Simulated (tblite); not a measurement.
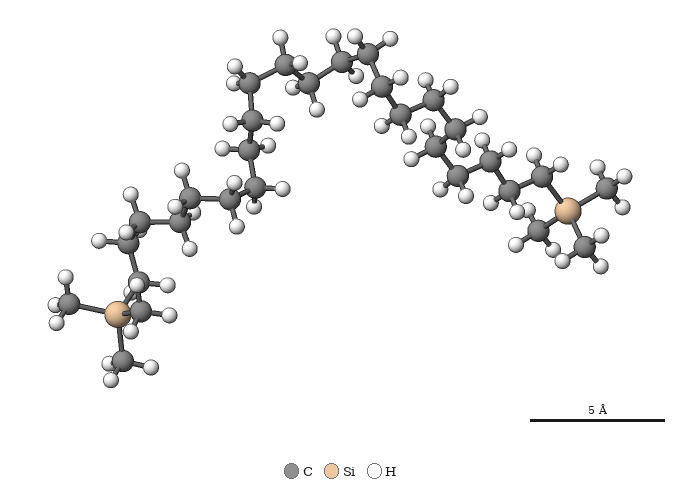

The input geometry (ball-and-stick view, seen at a tilt). Bond lengths as drawn: C–C 1.52 to 1.55 Å, C–H 1.09 to 1.10 Å and C–Si 1.87 to 1.91 Å.

Run report: C29H64Si2, geometry relaxation

- system: C29H64Si2
- method: GFN2-xTB geometry optimisation, gas phase (tblite 0.8.0)

Input file
```
{"job": {"kind": "relax", "xc": "GFN2-xTB", "basis": "xTB"}, "charge": 0, "multiplicity": 1}
C      8.499900    -0.776000    -3.137600
Si     8.727800    -2.510000    -2.482400
C     10.400000    -2.660100    -1.626400
C      8.661600    -3.716100    -3.923800
C      7.331500    -2.957600    -1.256100
C      7.432600    -2.449000     0.180500
C      7.321400    -0.932000     0.384900
C      6.014500    -0.336300    -0.131700
C      5.913900     1.149200     0.202200
C      4.671600     1.826900    -0.394400
C      3.321700     1.257900     0.048900
C      3.074600     1.237300     1.562900
C      3.116900     2.632000     2.206100
C      2.734500     2.617600     3.682100
C      1.277100     3.026400     3.964400
C      0.241700     2.056800     3.393900
C     -1.185900     2.356100     3.852600
C     -1.730500     3.733300     3.474300
C     -1.715700     4.072400     1.982400
C     -2.459600     3.086700     1.076900
C     -3.954100     2.973600     1.409500
C     -4.743700     2.151800     0.381500
C     -4.354100     0.673100     0.371200
C     -5.151800    -0.157100    -0.661100
C     -6.634500    -0.278100    -0.322100
C     -7.354100    -1.210000    -1.307900
C     -8.836900    -1.331100    -0.975800
Si    -9.842100    -2.468100    -2.136900
C     -9.751700    -1.808200    -3.891900
C     -9.142900    -4.206500    -2.070600
C    -11.624700    -2.486100    -1.564600
H      8.609700    -0.027100    -2.345300
H      9.231700    -0.557200    -3.916400
H      7.499800    -0.660300    -3.567200
H     10.536200    -3.661500    -1.222900
H     11.207100    -2.457300    -2.336400
H     10.476200    -1.940500    -0.809500
H      8.800800    -4.744600    -3.568300
H      9.450500    -3.500700    -4.643800
H      7.691000    -3.653300    -4.424800
H      7.312100    -4.055300    -1.213400
H      6.383700    -2.662800    -1.701600
H      6.645600    -2.929800     0.763000
H      8.383900    -2.787300     0.624100
H      7.393600    -0.733200     1.467400
H      8.172200    -0.423100    -0.076200
H      5.172100    -0.881800     0.310800
H      5.944700    -0.461200    -1.216900
H      6.800900     1.665500    -0.186500
H      5.929900     1.290800     1.291500
H      4.712700     2.890800    -0.158000
H      4.736200     1.760900    -1.490300
H      2.528800     1.844900    -0.428000
H      3.211100     0.236700    -0.337000
H      3.809000     0.585700     2.055300
H      2.098500     0.781500     1.735300
H      4.152600     3.006400     2.126400
H      2.488600     3.337700     1.642700
H      3.370200     3.343700     4.209300
H      2.946600     1.644600     4.135500
H      1.107200     4.031900     3.573500
H      1.151000     3.080600     5.049900
H      0.495700     1.034900     3.698300
H      0.281600     2.075500     2.294900
H     -1.226800     2.255600     4.945300
H     -1.856400     1.582200     3.451800
H     -1.155900     4.510400     4.005900
H     -2.752300     3.818900     3.861200
H     -2.151100     5.065400     1.842300
H     -0.680200     4.141600     1.639100
H     -2.354300     3.424900     0.041200
H     -1.984300     2.099700     1.129500
H     -4.385300     3.974700     1.453400
H     -4.084800     2.530000     2.402100
H     -4.602500     2.581700    -0.621100
H     -5.798300     2.248600     0.627900
H     -3.296700     0.569000     0.118200
H     -4.491400     0.240000     1.369600
H     -5.029200     0.285500    -1.659900
H     -4.707200    -1.160900    -0.702200
H     -6.750900    -0.672100     0.695300
H     -7.117800     0.701700    -0.348500
H     -7.221100    -0.822100    -2.323400
H     -6.878300    -2.199500    -1.287200
H     -9.312800    -0.335800    -0.998600
H     -8.957500    -1.713900     0.045900
H     -8.719900    -1.814200    -4.254900
H    -10.359500    -2.421100    -4.566100
H    -10.127400    -0.778400    -3.934900
H     -8.108600    -4.223600    -2.431200
H     -9.729000    -4.877100    -2.701400
H     -9.158600    -4.595400    -1.053100
H    -12.239000    -3.125400    -2.209500
H    -11.696000    -2.866100    -0.540300
H    -12.051400    -1.475400    -1.587900
```

The first line tells a small driver script what to run in tblite; the rest is the geometry in Å.

Hardware: 4 CPU threads, shared host.

Launch command:
```bash
OMP_NUM_THREADS=4 python <driver script> task.json out
```

The program's output
```
step      E/eV     max force
  0   -2672.02755    0.923
  1   -2672.11617    0.250
  2   -2672.14138    0.191
  3   -2672.17032    0.233
  4   -2672.19486    0.190
  5   -2672.21013    0.171
  6   -2672.21917    0.131
  7   -2672.22499    0.138
  8   -2672.22816    0.072
  9   -2672.22932    0.054
 10   -2672.23100    0.048
 11   -2672.23197    0.058
 12   -2672.23320    0.051
 13   -2672.23403    0.050
 14   -2672.23495    0.047
 15   -2672.23595    0.050
 16   -2672.23725    0.054
 17   -2672.23888    0.062
 18   -2672.24072    0.062
 19   -2672.24227    0.052
 20   -2672.24323    0.042
 21   -2672.24380    0.029
 22   -2672.24429    0.033
 23   -2672.24477    0.028
 24   -2672.24518    0.037
 25   -2672.24551    0.029
 26   -2672.24579    0.026
 27   -2672.24607    0.023
 28   -2672.24632    0.026
 29   -2672.24649    0.023
 30   -2672.24660    0.016
```

Trajectory as extended XYZ (Å, eV, eV/Å), 2 of the 24 frames kept, from step=0 to step=30
```
95
Properties=species:S:1:pos:R:3:forces:R:3 step=0 energy=-2672.02755
C     8.4999   -0.7760   -3.1376   -0.2080   0.8750  -0.2090
Si    8.7278   -2.5100   -2.4824   -0.1520  -0.1890   0.6170
C    10.4000   -2.6601   -1.6264    0.3960   0.0990   0.0940
C     8.6616   -3.7161   -3.9238   -0.1140  -0.5130  -0.2560
C     7.3315   -2.9576   -1.2561    0.1100  -0.2800  -0.1120
C     7.4326   -2.4490    0.1805    0.2250   0.0060   0.2170
C     7.3214   -0.9320    0.3849    0.0920  -0.1130   0.1700
C     6.0145   -0.3363   -0.1317   -0.0920  -0.0910  -0.0610
C     5.9139    1.1492    0.2022   -0.1030   0.1670   0.1450
C     4.6716    1.8269   -0.3944    0.1770   0.0000  -0.1770
C     3.3217    1.2579    0.0489   -0.0890  -0.1580  -0.0240
C     3.0746    1.2373    1.5629    0.0700   0.0540  -0.0240
C     3.1169    2.6320    2.2061    0.5140  -0.0850  -0.3680
C     2.7345    2.6176    3.6821   -0.1700   0.4320   0.3920
C     1.2771    3.0264    3.9644    0.1390  -0.2010   0.0570
C     0.2417    2.0568    3.3939    0.0600   0.0060  -0.3740
C    -1.1859    2.3561    3.8526   -0.1700  -0.2660   0.0970
C    -1.7305    3.7333    3.4743    0.0350   0.3780   0.2770
C    -1.7157    4.0724    1.9824    0.0660  -0.0690  -0.1220
C    -2.4596    3.0867    1.0769   -0.0890  -0.1660   0.0330
C    -3.9541    2.9736    1.4095    0.1590  -0.1270  -0.0380
C    -4.7437    2.1518    0.3815    0.2110   0.0730  -0.0040
C    -4.3541    0.6731    0.3712   -0.1460  -0.2330  -0.3020
C    -5.1518   -0.1571   -0.6611    0.2950   0.1750   0.2120
C    -6.6345   -0.2781   -0.3221   -0.0700  -0.2230  -0.0990
C    -7.3541   -1.2100   -1.3079    0.1150   0.0720   0.0950
C    -8.8369   -1.3311   -0.9758   -0.3470   0.0950   0.0640
Si   -9.8421   -2.4681   -2.1369    0.4630   0.3450   0.2350
C    -9.7517   -1.8082   -3.8919   -0.0310   0.2880  -0.6290
C    -9.1429   -4.2065   -2.0706    0.3410  -0.5880  -0.1050
C   -11.6247   -2.4861   -1.5646   -0.8100   0.0460   0.2270
H     8.6097   -0.0271   -2.3453   -0.0310  -0.1480  -0.3310
H     9.2317   -0.5572   -3.9164   -0.1640   0.0830   0.1070
H     7.4998   -0.6603   -3.5672    0.2790   0.1000   0.0440
H    10.5362   -3.6615   -1.2229    0.1180   0.1430   0.0070
H    11.2071   -2.4573   -2.3364   -0.0980  -0.0880   0.2780
H    10.4762   -1.9405   -0.8095    0.1160  -0.1930  -0.1170
H     8.8008   -4.7446   -3.5683   -0.0810   0.2870  -0.2490
H     9.4505   -3.5007   -4.6438   -0.2020  -0.0980   0.0080
H     7.6910   -3.6533   -4.4248    0.3290  -0.1260  -0.0030
H     7.3121   -4.0553   -1.2134   -0.0910   0.1630   0.0840
H     6.3837   -2.6628   -1.7016   -0.1340   0.0240   0.1340
H     6.6456   -2.9298    0.7630   -0.1560   0.0160   0.0680
H     8.3839   -2.7873    0.6241   -0.1960   0.1150  -0.2290
H     7.3936   -0.7332    1.4674   -0.0500  -0.0700  -0.2410
H     8.1722   -0.4231   -0.0762   -0.0750  -0.0900  -0.0970
H     5.1721   -0.8818    0.3108    0.1390   0.1050  -0.0020
H     5.9447   -0.4612   -1.2169    0.0820   0.0280   0.0970
H     6.8009    1.6655   -0.1865   -0.1060  -0.0880  -0.0160
H     5.9299    1.2908    1.2915   -0.0730  -0.0860  -0.1880
H     4.7127    2.8908   -0.1580   -0.0270   0.0440   0.1040
H     4.7362    1.7609   -1.4903   -0.0630  -0.0920   0.1700
H     2.5288    1.8449   -0.4280    0.0790   0.0500   0.0630
H     3.2111    0.2367   -0.3370    0.0970   0.1020   0.0930
H     3.8090    0.5857    2.0553   -0.0610   0.2020  -0.1150
H     2.0985    0.7815    1.7353   -0.0370   0.0540  -0.0090
H     4.1526    3.0064    2.1264   -0.3150  -0.1170  -0.0310
H     2.4886    3.3377    1.6427    0.0440  -0.2620   0.1810
H     3.3702    3.3437    4.2093   -0.1060  -0.0940  -0.0490
H     2.9466    1.6446    4.1355   -0.1030   0.0080  -0.1690
H     1.1072    4.0319    3.5735    0.0240  -0.0700  -0.0720
H     1.1510    3.0806    5.0499   -0.0410  -0.0320  -0.0060
H     0.4957    1.0349    3.6983   -0.0150   0.1140   0.0640
H     0.2816    2.0755    2.2949   -0.0110   0.0740   0.2650
H    -1.2268    2.2556    4.9453    0.0120   0.0940  -0.1080
H    -1.8564    1.5822    3.4518    0.1540   0.1510  -0.0070
H    -1.1559    4.5104    4.0059   -0.0560  -0.2290  -0.1780
H    -2.7523    3.8189    3.8612    0.0510  -0.0950  -0.1190
H    -2.1511    5.0654    1.8423   -0.0570  -0.0010   0.0890
H    -0.6802    4.1416    1.6391    0.0050  -0.0620   0.0300
H    -2.3543    3.4249    0.0412   -0.0420   0.0430   0.0440
H    -1.9843    2.0997    1.1295   -0.1170   0.1730   0.1020
H    -4.3853    3.9747    1.4534    0.0310   0.0950  -0.0480
H    -4.0848    2.5300    2.4021    0.0540  -0.0380  -0.1370
H    -4.6025    2.5817   -0.6211    0.0430  -0.1250   0.2050
H    -5.7983    2.2486    0.6279   -0.1390  -0.0550   0.0130
H    -3.2967    0.5690    0.1182   -0.0060   0.0930   0.0180
H    -4.4914    0.2400    1.3696   -0.0700   0.1040  -0.1370
H    -5.0292    0.2855   -1.6599   -0.0650  -0.0170   0.2310
H    -4.7072   -1.1609   -0.7022   -0.1260   0.1290   0.0330
H    -6.7509   -0.6721    0.6953    0.0580   0.0280  -0.1370
H    -7.1178    0.7017   -0.3485    0.0720  -0.0420  -0.0440
H    -7.2211   -0.8221   -2.3234   -0.1020   0.0110   0.1090
H    -6.8783   -2.1995   -1.2872   -0.1390   0.1580   0.0870
H    -9.3128   -0.3358   -0.9986    0.3150  -0.2410   0.1090
H    -8.9575   -1.7139    0.0459    0.1430   0.1950  -0.1160
H    -8.7199   -1.8142   -4.2549   -0.3180   0.0470  -0.0350
H   -10.3595   -2.4211   -4.5661    0.2230   0.2510   0.0830
H   -10.1274   -0.7784   -3.9349    0.1570  -0.3330  -0.1240
H    -8.1086   -4.2236   -2.4312   -0.2920  -0.1130   0.1350
H    -9.7290   -4.8771   -2.7014    0.1710   0.0070   0.1420
H    -9.1586   -4.5954   -1.0531    0.0600  -0.0510  -0.1670
H   -12.2390   -3.1254   -2.2095    0.1230   0.2200   0.2720
H   -11.6960   -2.8661   -0.5403   -0.1290   0.1330  -0.2880
H   -12.0514   -1.4754   -1.5879    0.0390  -0.3930   0.0700
95
Properties=species:S:1:pos:R:3:forces:R:3 step=30 energy=-2672.24660
C     8.4881   -0.7191   -3.1499   -0.0020   0.0050   0.0000
Si    8.7039   -2.4778   -2.4360    0.0000  -0.0060  -0.0110
C    10.4087   -2.6376   -1.5931    0.0000   0.0060   0.0080
C     8.6479   -3.7044   -3.8984   -0.0010  -0.0100  -0.0130
C     7.2943   -2.9768   -1.2360   -0.0020  -0.0060  -0.0070
C     7.4041   -2.4700    0.2014   -0.0040  -0.0030  -0.0040
C     7.3310   -0.9515    0.3452    0.0010  -0.0010   0.0030
C     6.0140   -0.3548   -0.1477    0.0000   0.0010   0.0000
C     5.9055    1.1257    0.2111    0.0040   0.0040   0.0020
C     4.6810    1.8174   -0.3898    0.0030   0.0010  -0.0010
C     3.3299    1.2530    0.0561    0.0010   0.0010   0.0020
C     3.0929    1.2421    1.5671    0.0050   0.0000   0.0040
C     3.1236    2.6328    2.2006   -0.0010   0.0010   0.0000
C     2.7257    2.6225    3.6844   -0.0020   0.0030   0.0010
C     1.2758    3.0343    3.9483   -0.0010   0.0010  -0.0020
C     0.2475    2.0698    3.3633    0.0020  -0.0040   0.0000
C    -1.1799    2.3504    3.8361    0.0020  -0.0020   0.0020
C    -1.7240    3.7327    3.4697    0.0010   0.0000   0.0010
C    -1.7066    4.0613    1.9755   -0.0020   0.0010  -0.0010
C    -2.4544    3.0650    1.0885    0.0040  -0.0010  -0.0020
C    -3.9424    2.9611    1.4173    0.0080   0.0010  -0.0010
C    -4.7295    2.1526    0.3847    0.0040   0.0050  -0.0020
C    -4.3539    0.6720    0.3708   -0.0030  -0.0010   0.0040
C    -5.1436   -0.1427   -0.6551    0.0020   0.0000  -0.0020
C    -6.6269   -0.2753   -0.3172   -0.0050   0.0010   0.0030
C    -7.3597   -1.1983   -1.2892   -0.0050  -0.0060  -0.0030
C    -8.8441   -1.3172   -0.9537   -0.0090   0.0030   0.0050
Si   -9.8316   -2.4596   -2.1311   -0.0030   0.0000   0.0020
C    -9.7448   -1.7976   -3.9190    0.0030   0.0030  -0.0050
C    -9.1264   -4.2322   -2.0755    0.0040  -0.0010   0.0000
C   -11.6508   -2.4859   -1.5556   -0.0080   0.0000   0.0030
H     8.6033    0.0539   -2.3970   -0.0010   0.0030  -0.0060
H     9.2258   -0.5307   -3.9248   -0.0080   0.0060   0.0020
H     7.5068   -0.5955   -3.5988    0.0040   0.0060   0.0000
H    10.5551   -3.6369   -1.1937    0.0020   0.0080   0.0080
H    11.2097   -2.4497   -2.3021    0.0000   0.0030   0.0120
H    10.5257   -1.9355   -0.7737   -0.0030   0.0060   0.0060
H     8.7919   -4.7277   -3.5657    0.0010  -0.0020  -0.0020
H     9.4256   -3.4849   -4.6231   -0.0010   0.0000  -0.0050
H     7.6961   -3.6614   -4.4186   -0.0030   0.0000  -0.0010
H     7.2623   -4.0679   -1.1976    0.0010  -0.0060   0.0030
H     6.3345   -2.6672   -1.6498   -0.0070  -0.0070   0.0010
H     6.5991   -2.9143    0.7950   -0.0030   0.0050   0.0060
H     8.3497   -2.8132    0.6274   -0.0080  -0.0060  -0.0050
H     7.4533   -0.7023    1.4032    0.0000   0.0040   0.0030
H     8.1614   -0.4965   -0.1968    0.0000  -0.0010   0.0030
H     5.1851   -0.9055    0.3007    0.0010   0.0030   0.0100
H     5.9440   -0.4630   -1.2309    0.0050   0.0030  -0.0040
H     6.7980    1.6394   -0.1568    0.0050   0.0010  -0.0020
H     5.8959    1.2361    1.2969    0.0000   0.0010   0.0030
H     4.7250    2.8795   -0.1395   -0.0010   0.0000   0.0020
H     4.7349    1.7404   -1.4791    0.0040  -0.0020  -0.0010
H     2.5445    1.8492   -0.4168   -0.0040  -0.0050  -0.0010
H     3.2291    0.2316   -0.3169    0.0020   0.0030  -0.0030
H     3.8427    0.6141    2.0514    0.0040  -0.0060   0.0020
H     2.1201    0.7830    1.7510    0.0050   0.0010   0.0000
H     4.1332    3.0361    2.1061    0.0000  -0.0070   0.0030
H     2.4571    3.2991    1.6488   -0.0060  -0.0030  -0.0020
H     3.3688    3.3154    4.2325    0.0030   0.0020  -0.0050
H     2.8984    1.6264    4.0983    0.0010   0.0030   0.0000
H     1.1161    4.0340    3.5399    0.0020   0.0020  -0.0010
H     1.1255    3.0926    5.0301    0.0020  -0.0030  -0.0020
H     0.5083    1.0525    3.6679    0.0020  -0.0040   0.0010
H     0.2840    2.1089    2.2746   -0.0020   0.0040   0.0020
H    -1.2145    2.2532    4.9248    0.0030  -0.0040   0.0020
H    -1.8385    1.5834    3.4232   -0.0020   0.0040   0.0000
H    -1.1442    4.4960    3.9932    0.0020  -0.0030   0.0000
H    -2.7494    3.8030    3.8390    0.0010   0.0020  -0.0030
H    -2.1491    5.0524    1.8434   -0.0020   0.0020  -0.0080
H    -0.6717    4.1223    1.6321   -0.0030   0.0000   0.0030
H    -2.3478    3.3885    0.0494   -0.0010   0.0000  -0.0020
H    -1.9872    2.0840    1.1746    0.0010   0.0000   0.0020
H    -4.3613    3.9699    1.4635    0.0020  -0.0010  -0.0010
H    -4.0740    2.5025    2.3990    0.0020  -0.0010  -0.0030
H    -4.5619    2.5751   -0.6090    0.0020   0.0020  -0.0080
H    -5.7927    2.2506    0.6112    0.0010  -0.0010   0.0020
H    -3.2915    0.5751    0.1393   -0.0060  -0.0020  -0.0020
H    -4.5167    0.2510    1.3660   -0.0020  -0.0050   0.0060
H    -5.0358    0.3171   -1.6403   -0.0050   0.0050  -0.0040
H    -4.7086   -1.1440   -0.7120   -0.0040  -0.0060   0.0000
H    -6.7298   -0.6675    0.6976   -0.0030  -0.0080   0.0060
H    -7.1008    0.7075   -0.3419   -0.0060   0.0070  -0.0030
H    -7.2451   -0.8121   -2.3039    0.0000   0.0050  -0.0020
H    -6.9001   -2.1880   -1.2602    0.0060  -0.0070   0.0020
H    -9.2849   -0.3185   -0.9638    0.0040   0.0090   0.0010
H    -8.9422   -1.6808    0.0710    0.0090   0.0020   0.0060
H    -8.7269   -1.8065   -4.2965    0.0000   0.0010  -0.0040
H   -10.3469   -2.4016   -4.5912    0.0030   0.0030   0.0020
H   -10.1098   -0.7767   -3.9814    0.0040  -0.0010  -0.0040
H    -8.1022   -4.2630   -2.4348   -0.0020  -0.0060   0.0010
H    -9.7098   -4.9064   -2.6955    0.0060   0.0020   0.0050
H    -9.1327   -4.6292   -1.0646    0.0050  -0.0020  -0.0060
H   -12.2554   -3.1212   -2.1952    0.0020   0.0020   0.0010
H   -11.7408   -2.8628   -0.5416   -0.0020   0.0000  -0.0020
H   -12.0877   -1.4923   -1.5749   -0.0010  -0.0030   0.0000
```

Summary

| quantity | value |
| --- | --- |
| outcome | converged |
| total energy | −2672.2466 eV |
| HOMO | −10.31 eV |
| LUMO | −3.57 eV |
| point group | C1 |
| dipole moment | 0.12 D |
| wall time | 4.2 s (CPU time 5.5 s) |
| peak memory | 0.2 GiB |

Hardware: 4 threads of Intel Xeon Platinum 8488C. The machine was shared with other jobs.
